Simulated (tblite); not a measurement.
**C$_{2}$H$_{12}$O$_{2}$Si$_{4}$: geometry relaxation (part 1 of 4)**

- system: C$_{2}$H$_{12}$O$_{2}$Si$_{4}$
- method: GFN2-xTB geometry optimisation, gas phase (tblite 0.8.0)

It belongs to a series of runs on one base structure; here: constitutional isomer.

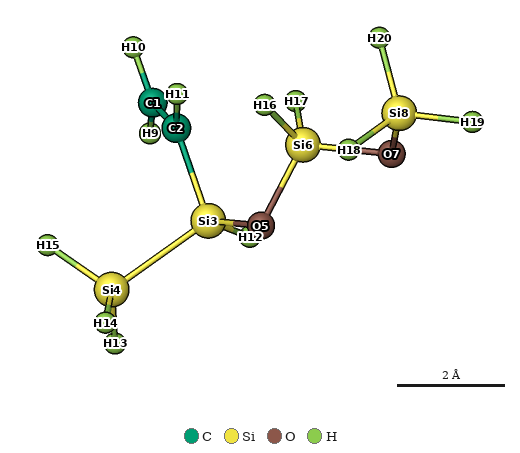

Figure 1. The structure as given in the input (ball-and-stick view, seen at a tilt; atoms are numbered from 1 in the order of the input). Bond lengths as drawn: C–C 1.31 Å, C–H 1.08 to 1.10 Å, C–Si 1.84 Å, H–Si 1.45 to 1.50 Å, O–Si 1.70 to 1.73 Å and Si–Si 2.23 Å.

**Input file**
```
{"job": {"kind": "relax", "xc": "GFN2-xTB", "basis": "xTB"}, "charge": 0, "multiplicity": 1}
C     -2.258800     1.895700     0.175100
C     -1.344400     0.967900     0.315500
Si    -1.209200    -0.463500    -0.839700
Si    -2.782300    -1.923100    -0.240600
O      0.355600    -1.106200    -0.714500
Si     1.393200     0.213200    -0.377600
O      2.884600     0.103600    -1.253700
Si     4.123200    -0.065400    -0.060000
H     -2.999300     1.899400    -0.615700
H     -2.332900     2.739900     0.883100
H     -0.626800     1.021400     1.151700
H     -1.445700     0.071600    -2.200600
H     -3.623300    -2.190400    -1.400000
H     -2.208900    -3.162400     0.292700
H     -3.638800    -1.299000     0.797200
H      1.699200     0.132600     1.091000
H      0.755100     1.508500    -0.575500
H      3.799500    -1.273900     0.728600
H      5.395800    -0.215100    -0.748800
H      4.058800     1.155700     0.769200
```

The first line tells a small driver script what to run in tblite; the rest is the geometry in Å.

Machine: 1 CPU thread, shared host.

Command:
```bash
OMP_NUM_THREADS=1 python <driver script> task.json out
```

**The program's output**
```
step      E/eV     max force
  0    -695.52292    3.166
  1    -695.88104    2.099
  2    -696.07672    1.938
  3    -696.16291    1.036
  4    -696.24471    0.763
  5    -696.31285    0.980
  6    -696.41230    1.093
  7    -696.54298    0.827
  8    -696.60147    0.659
  9    -696.64007    0.456
 10    -696.67215    0.536
 11    -696.70074    0.519
 12    -696.73971    0.514
 13    -696.78427    0.445
 14    -696.82490    0.378
 15    -696.85307    0.432
 16    -696.87063    0.349
 17    -696.88904    0.348
 18    -696.91390    0.414
 19    -696.93918    0.438
 20    -696.95998    0.346
 21    -696.97584    0.283
 22    -696.98700    0.251
 23    -696.99966    0.260
 24    -697.01364    0.220
 25    -697.02458    0.206
 26    -697.03251    0.219
 27    -697.03894    0.206
 28    -697.04534    0.170
 29    -697.05331    0.212
 30    -697.06263    0.192
 31    -697.06753    0.180
 32    -697.07152    0.172
 33    -697.07617    0.169
 34    -697.08317    0.274
 35    -697.09345    0.347
 36    -697.10655    0.309
 37    -697.11977    0.256
 38    -697.13003    0.201
 39    -697.13661    0.196
 40    -697.14211    0.210
 41    -697.14911    0.222
 42    -697.15554    0.190
 43    -697.16059    0.175
 44    -697.16386    0.182
 45    -697.16715    0.228
 46    -697.17074    0.182
 47    -697.17662    0.141
 48    -697.17910    0.139
 49    -697.18375    0.132
 50    -697.18711    0.139
 51    -697.19102    0.133
 52    -697.19378    0.104
 53    -697.19596    0.100
 54    -697.19793    0.099
 55    -697.20047    0.116
 56    -697.20368    0.130
 57    -697.20712    0.136
 58    -697.21007    0.118
 59    -697.21270    0.115
 60    -697.21549    0.112
 61    -697.21842    0.101
 62    -697.22110    0.145
 63    -697.22286    0.171
 64    -697.22557    0.120
 65    -697.22885    0.117
 66    -697.23228    0.128
 67    -697.23494    0.159
 68    -697.23746    0.156
 69    -697.23991    0.116
 70    -697.24275    0.118
 71    -697.24512    0.112
 72    -697.24694    0.101
 73    -697.24851    0.106
 74    -697.25028    0.109
 75    -697.25223    0.138
 76    -697.25393    0.105
 77    -697.25560    0.102
 78    -697.25675    0.076
 79    -697.25742    0.071
 80    -697.25818    0.064
 81    -697.25914    0.085
 82    -697.26025    0.073
 83    -697.26130    0.057
 84    -697.26206    0.066
 85    -697.26263    0.083
 86    -697.26315    0.079
 87    -697.26379    0.073
 88    -697.26448    0.064
 89    -697.26542    0.067
 90    -697.26595    0.091
 91    -697.26709    0.095
 92    -697.26829    0.071
 93    -697.26993    0.074
 94    -697.27164    0.077
 95    -697.27315    0.079
 96    -697.27393    0.107
 97    -697.27257    0.206
 98    -697.27482    0.049
 99    -697.27512    0.049
100    -697.27610    0.079
101    -697.27665    0.064
102    -697.27849    0.091
103    -697.27942    0.079
104    -697.28004    0.068
105    -697.28042    0.055
106    -697.28086    0.041
107    -697.28124    0.063
108    -697.28179    0.068
109    -697.28243    0.059
110    -697.28314    0.050
111    -697.28364    0.043
112    -697.28397    0.052
113    -697.28432    0.046
114    -697.28497    0.055
115    -697.28592    0.062
116    -697.28683    0.066
117    -697.28763    0.074
118    -697.28857    0.093
119    -697.28976    0.089
120    -697.28853    0.281
121    -697.29204    0.083
122    -697.29290    0.054
123    -697.29470    0.119
124    -697.29548    0.111
125    -697.29846    0.117
126    -697.30069    0.111
127    -697.29942    0.216
128    -697.30394    0.109
129    -697.30578    0.080
130    -697.30748    0.246
131    -697.31094    0.089
132    -697.31263    0.085
133    -697.31156    0.378
134    -697.31714    0.095
135    -697.31916    0.110
136    -697.32156    0.420
137    -697.32600    0.163
138    -697.32814    0.110
139    -697.33086    0.282
140    -697.33525    0.102
141    -697.33814    0.093
142    -697.34255    0.304
143    -697.34627    0.139
144    -697.34850    0.128
145    -697.35161    0.223
146    -697.35545    0.112
147    -697.35826    0.097
148    -697.36196    0.118
149    -697.36422    0.115
150    -697.36728    0.197
151    -697.36895    0.117
152    -697.36981    0.071
153    -697.37036    0.097
154    -697.37115    0.058
155    -697.37174    0.059
156    -697.37215    0.060
157    -697.37265    0.065
158    -697.37333    0.065
159    -697.37399    0.072
160    -697.37447    0.052
161    -697.37483    0.041
162    -697.37511    0.050
163    -697.37532    0.032
164    -697.37555    0.042
165    -697.37583    0.052
166    -697.37629    0.078
167    -697.37701    0.101
168    -697.37790    0.095
169    -697.37873    0.061
170    -697.37944    0.047
171    -697.38015    0.057
172    -697.38096    0.070
173    -697.38162    0.082
174    -697.38217    0.060
175    -697.38264    0.060
176    -697.38339    0.067
177    -697.38397    0.067
178    -697.38460    0.050
179    -697.38494    0.042
180    -697.38517    0.029
181    -697.38534    0.028
182    -697.38551    0.041
183    -697.38571    0.050
184    -697.38597    0.045
185    -697.38626    0.042
186    -697.38648    0.027
187    -697.38661    0.040
188    -697.38671    0.026
189    -697.38683    0.028
190    -697.38696    0.019
191    -697.38707    0.027
192    -697.38718    0.031
193    -697.38732    0.029
194    -697.38747    0.029
195    -697.38763    0.024
196    -697.38777    0.025
197    -697.38791    0.022
198    -697.38805    0.027
199    -697.38816    0.026
200    -697.38823    0.018
201    -697.38829    0.016
202    -697.38835    0.019
203    -697.38841    0.014
204    -697.38845    0.014
205    -697.38849    0.015
206    -697.38855    0.018
207    -697.38864    0.020
208    -697.38874    0.019
209    -697.38880    0.017
210    -697.38883    0.015
211    -697.38887    0.014
212    -697.38891    0.018
213    -697.38897    0.021
214    -697.38902    0.016
215    -697.38906    0.018
216    -697.38910    0.018
217    -697.38917    0.019
218    -697.38928    0.030
219    -697.38945    0.036
220    -697.38967    0.028
221    -697.38991    0.033
222    -697.39016    0.035
223    -697.39039    0.037
224    -697.39057    0.028
225    -697.39070    0.017
226    -697.39079    0.021
227    -697.39087    0.027
228    -697.39095    0.027
229    -697.39106    0.017
230    -697.39112    0.017
231    -697.39114    0.016
232    -697.39117    0.017
233    -697.39119    0.010
```

**Trajectory as extended XYZ (Å, eV, eV/Å), 40 of the 234 frames kept, from step=0 to step=233**
```
20
Properties=species:S:1:pos:R:3:forces:R:3 step=0 energy=-695.52292
C    -2.2588    1.8957    0.1751   -0.6910   1.3860   0.6920
C    -1.3444    0.9679    0.3155    0.4850   0.0340   0.7300
Si   -1.2092   -0.4635   -0.8397    0.9930  -0.6760  -0.8320
Si   -2.7823   -1.9231   -0.2406   -0.3680  -0.6030   0.5420
O     0.3556   -1.1062   -0.7145    0.2340   2.7870   0.1700
Si    1.3932    0.2132   -0.3776    1.2310  -1.6270  -0.8230
O     2.8846    0.1036   -1.2537   -0.9180  -0.1270   3.0270
Si    4.1232   -0.0654   -0.0600   -0.8190   0.0030  -1.0290
H    -2.9993    1.8994   -0.6157    0.2280  -0.0900   0.0940
H    -2.3329    2.7399    0.8831   -0.0390  -0.4550  -0.4730
H    -0.6268    1.0214    1.1517   -0.6230   0.0290  -0.3520
H    -1.4457    0.0716   -2.2006    0.3120  -0.0430   0.1070
H    -3.6233   -2.1904   -1.4000   -0.1790  -0.1690  -0.0040
H    -2.2089   -3.1624    0.2927   -0.2630  -0.0890   0.0050
H    -3.6388   -1.2990    0.7972    0.0710  -0.2560  -0.1950
H     1.6992    0.1326    1.0910   -0.4210  -0.1350  -0.6420
H     0.7551    1.5085   -0.5755    0.5680  -0.0620  -0.4730
H     3.7995   -1.2739    0.7286    0.2270   0.3110  -0.1620
H     5.3958   -0.2151   -0.7488   -0.1600   0.0680  -0.1840
H     4.0588    1.1557    0.7692    0.1320  -0.2870  -0.1950
20
Properties=species:S:1:pos:R:3:forces:R:3 step=6 energy=-696.41230
C    -2.2847    1.9359    0.2109   -0.1600   0.2600   0.0400
C    -1.3860    0.9757    0.3210   -0.1180   0.2760   0.2910
Si   -1.2267   -0.4599   -0.8629    0.1630   0.0190  -0.2340
Si   -2.7824   -1.9766   -0.2245   -0.0450  -0.1880   0.1010
O     0.3616   -0.8920   -0.7760   -0.1590   0.0080  -0.0810
Si    1.4250    0.2324   -0.3309    0.2600  -0.6470  -0.5300
O     2.8604    0.0449   -1.0475   -0.0190  -0.1030  -0.0190
Si    4.1512   -0.0760   -0.0630   -0.0870  -0.0610  -0.2360
H    -2.9821    1.9047   -0.6065   -0.1740   0.1760  -0.0300
H    -2.3586    2.7755    0.8937   -0.0230  -0.1600  -0.1230
H    -0.6907    1.0269    1.1481   -0.0210  -0.0800   0.0630
H    -1.3737    0.0693   -2.2207    0.0160   0.0330  -0.1080
H    -3.6504   -2.2315   -1.3767   -0.0460  -0.1500   0.0520
H    -2.2597   -3.2318    0.3150   -0.1500  -0.0860   0.0070
H    -3.6464   -1.3434    0.7867    0.0240  -0.1670  -0.0330
H     1.6167    0.0865    1.0708   -0.1470  -0.1100   0.8840
H     0.9131    1.4989   -0.6871    0.0430   1.0300  -0.3630
H     3.8574   -1.2427    0.7166    0.1960  -0.4650   0.4270
H     5.3543   -0.2002   -0.8280    0.2320   0.0020  -0.4450
H     4.0967    1.1142    0.7387    0.2140   0.4110   0.3380
20
Properties=species:S:1:pos:R:3:forces:R:3 step=12 energy=-696.73971
C    -2.3445    1.9891    0.2105    0.1880  -0.2030   0.1070
C    -1.4603    1.0070    0.3432   -0.2290   0.1330  -0.2850
Si   -1.2661   -0.4112   -0.8998   -0.1170  -0.0190   0.0790
Si   -2.7669   -2.0350   -0.2241    0.0700   0.0600  -0.1290
O     0.3374   -0.7870   -0.8338   -0.0990   0.0600   0.0180
Si    1.4314    0.2728   -0.3152    0.0390   0.1110   0.0740
O     2.8731   -0.0600   -0.9580    0.0910  -0.0930   0.2200
Si    4.2174   -0.1133   -0.0447    0.2260  -0.0480   0.1770
H    -3.0498    2.0007   -0.6076    0.0760   0.0230   0.0590
H    -2.4068    2.8110    0.9039   -0.0630   0.0650   0.0600
H    -0.7596    1.0124    1.1790   -0.2900   0.0900  -0.1740
H    -1.3547    0.0882   -2.2839   -0.1500   0.0140   0.0990
H    -3.6778   -2.3319   -1.3366    0.0390  -0.0730  -0.0150
H    -2.3432   -3.3225    0.3330    0.0680   0.0100  -0.0370
H    -3.6473   -1.4389    0.7877   -0.0030  -0.0140   0.0750
H     1.4662    0.0571    1.1457   -0.0270   0.1940  -0.2990
H     1.1518    1.6307   -0.8059    0.0840  -0.2300   0.2280
H     4.0365   -1.3080    0.8181    0.2770   0.3640  -0.1920
H     5.3264   -0.1833   -1.0083   -0.3030  -0.0080   0.1760
H     4.2317    1.1326    0.7744    0.1210  -0.4370  -0.2430
20
Properties=species:S:1:pos:R:3:forces:R:3 step=18 energy=-696.91390
C    -2.4306    2.0587    0.2134   -0.1150   0.0340  -0.1360
C    -1.5825    1.0502    0.2851    0.0100  -0.0880   0.0820
Si   -1.3356   -0.3781   -0.9311   -0.0480   0.0370   0.1180
Si   -2.7562   -2.0837   -0.2448   -0.0040   0.0300  -0.0180
O     0.2870   -0.6583   -0.8723    0.0550   0.0350  -0.0800
Si    1.4528    0.3059   -0.3139   -0.0950  -0.0630   0.3690
O     2.9003   -0.2256   -0.7723   -0.1300  -0.1390   0.0140
Si    4.3344   -0.1791   -0.0241   -0.1330   0.0130   0.1200
H    -3.1178    2.1302   -0.6076   -0.1570   0.1270  -0.1400
H    -2.4746    2.8476    0.9473   -0.0370  -0.0110   0.0310
H    -0.9307    1.0252    1.1466    0.1280  -0.0410   0.0770
H    -1.4554    0.1188   -2.3034   -0.1640   0.0210  -0.1080
H    -3.6776   -2.4653   -1.3206    0.0150   0.0590  -0.1010
H    -2.3653   -3.3788    0.3143    0.2740  -0.0270  -0.0170
H    -3.6275   -1.5454    0.8078   -0.0350   0.0810   0.0270
H     1.3091    0.1494    1.1369    0.1580   0.1420  -0.0460
H     1.4143    1.6822   -0.7978   -0.1520  -0.0910   0.0110
H     4.3753   -1.2985    0.9011    0.0960  -0.1790   0.0160
H     5.2264   -0.1856   -1.1505    0.3150  -0.0940  -0.2510
H     4.4489    1.0409    0.7635    0.0190   0.1540   0.0320
20
Properties=species:S:1:pos:R:3:forces:R:3 step=24 energy=-697.01364
C    -2.4853    2.0804    0.1854    0.0190   0.0270   0.0740
C    -1.6399    1.0659    0.2765   -0.0330   0.0980  -0.0560
Si   -1.3742   -0.3539   -0.9333    0.0030  -0.0560  -0.0710
Si   -2.7529   -2.0947   -0.2513    0.0500   0.0510   0.0060
O     0.2600   -0.6046   -0.8957   -0.0270   0.0040   0.1500
Si    1.4436    0.2822   -0.2491    0.1150   0.0080  -0.1650
O     2.8793   -0.3376   -0.6629    0.0280   0.0640   0.1490
Si    4.3753   -0.2095   -0.0301   -0.0160  -0.1250  -0.1790
H    -3.1697    2.2124   -0.6392    0.0750  -0.1200   0.0240
H    -2.5258    2.8414    0.9491   -0.0690   0.0850   0.0020
H    -0.9765    1.0332    1.1363   -0.1220   0.0440   0.0040
H    -1.5870    0.1258   -2.3075    0.0050  -0.0080  -0.0020
H    -3.6523   -2.4726   -1.3587    0.0830   0.0240   0.1170
H    -2.2223   -3.3633    0.2777    0.0260   0.1360  -0.0600
H    -3.6245   -1.5494    0.8141    0.0670  -0.1330  -0.1240
H     1.3429    0.2501    1.1976   -0.0500  -0.0830   0.1920
H     1.3939    1.6449   -0.7615    0.0070   0.0100  -0.0520
H     4.5356   -1.3315    0.8952    0.0290  -0.0220  -0.0770
H     5.2586   -0.2384   -1.2018   -0.1560  -0.0250   0.1530
H     4.5160    1.0298    0.7371   -0.0350   0.0200  -0.0850
20
Properties=species:S:1:pos:R:3:forces:R:3 step=30 energy=-697.06263
C    -2.5451    2.1280    0.1827   -0.0750   0.0220  -0.0650
C    -1.7072    1.1083    0.2614    0.0340  -0.0110   0.0550
Si   -1.3989   -0.3111   -0.9507    0.0090   0.1910   0.0180
Si   -2.7007   -2.0892   -0.2697    0.0190  -0.0120   0.0110
O     0.2351   -0.5242   -0.8558   -0.0380  -0.0960   0.0190
Si    1.4535    0.3007   -0.1883   -0.1090   0.0200   0.0160
O     2.8608   -0.4298   -0.4872    0.0050  -0.0440  -0.0900
Si    4.4107   -0.2714   -0.0366    0.0970   0.0630   0.0130
H    -3.2042    2.2515   -0.6619    0.0010   0.0280   0.0080
H    -2.6109    2.8847    0.9538   -0.0370  -0.0590  -0.0810
H    -1.0791    1.0497    1.1443    0.0080   0.0290   0.0310
H    -1.6632    0.1313   -2.3348    0.1440  -0.0020   0.0890
H    -3.6126   -2.5014   -1.3385   -0.0020  -0.0350  -0.1150
H    -2.1154   -3.3308    0.2354    0.1150  -0.0270   0.0080
H    -3.6090   -1.6315    0.7873   -0.0090   0.0130   0.0900
H     1.2981    0.2796    1.2612   -0.0500   0.0270   0.0390
H     1.4723    1.6271   -0.7902    0.0560   0.0190   0.0310
H     4.7193   -1.3778    0.8632   -0.0510  -0.0500  -0.0100
H     5.2081   -0.2897   -1.2582   -0.0890  -0.0430  -0.0500
H     4.5833    1.0067    0.6602   -0.0270  -0.0360  -0.0160
20
Properties=species:S:1:pos:R:3:forces:R:3 step=36 energy=-697.10655
C    -2.6045    2.1568    0.1608    0.0710  -0.0270  -0.0120
C    -1.7334    1.1692    0.2764   -0.0960   0.0060   0.0270
Si   -1.4069   -0.2404   -0.9202    0.0290  -0.3010   0.0630
Si   -2.6569   -2.0742   -0.2820    0.0390  -0.0950  -0.0120
O     0.2039   -0.5532   -0.7627    0.1370   0.1130  -0.0080
Si    1.4374    0.2851   -0.1389    0.0460   0.1080   0.1690
O     2.8386   -0.4680   -0.4304   -0.1000  -0.0230   0.0480
Si    4.4138   -0.3155   -0.0540   -0.1920  -0.0550  -0.0270
H    -3.2268    2.2602   -0.7084   -0.0730   0.0350  -0.1080
H    -2.7171    2.9085    0.9215   -0.0920   0.1170   0.0820
H    -1.1485    1.1085    1.1856    0.0580   0.0890   0.0600
H    -1.5958    0.1595   -2.3145    0.0790   0.1380  -0.0960
H    -3.5379   -2.5204   -1.3780    0.0910   0.0050   0.0890
H    -1.9320   -3.2675    0.1881   -0.0680   0.0950  -0.0520
H    -3.5758   -1.6979    0.8052    0.0240  -0.0520  -0.0150
H     1.2459    0.3165    1.3215    0.0680   0.0100  -0.2250
H     1.5203    1.6112   -0.7652   -0.0550  -0.1870   0.0960
H     4.7713   -1.4435    0.8066   -0.0790   0.0750   0.0130
H     5.1122   -0.3687   -1.3258    0.0550  -0.0080  -0.1540
H     4.5871    0.9847    0.5920    0.0580  -0.0440   0.0610
```

Timing: the GFN2-xTB geometry optimisation behind this (20 atoms in its input) took 2.4 s on one thread of Arm Neoverse V2, with a peak memory of 0.18 GiB. The machine was shared with other jobs, which can slow a run.
